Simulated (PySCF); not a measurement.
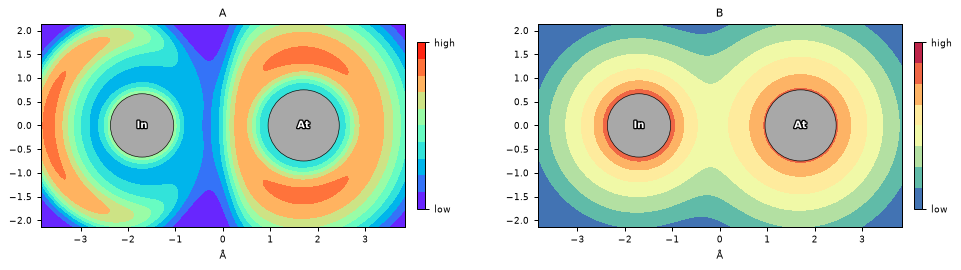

InAt (charge +1, doublet): 2 fields on a plane that holds the molecular axis, with unlabelled colour scales. Grey discs cover the atomic cores.

Core potentials replace the inner electrons of In and At.

All numbers below come from PySCF, PBE0/def2-SVP, non-relativistic Hamiltonian with scalar-relativistic core potentials where named, at a bond length of 3.406 Å.

```xyz
2

In    0.0000    0.0000   -2.2014
At    0.0000    0.0000    1.2046
```

Question: Match the panels to the quantities (electron density and electron localisation function).

Answer: Panel A: electron localisation function. Panel B: electron density. From the grid: In–At (3.41 Å): the density is about 0.15 e/Å³ at the midpoint, with its minimum of 0.14 e/Å³ about 1.5 Å from In; the ELF peaks at about 0.75 in the valence shell of At, 1.3 Å from its nucleus, and drops to about 0.20 between the two atoms.
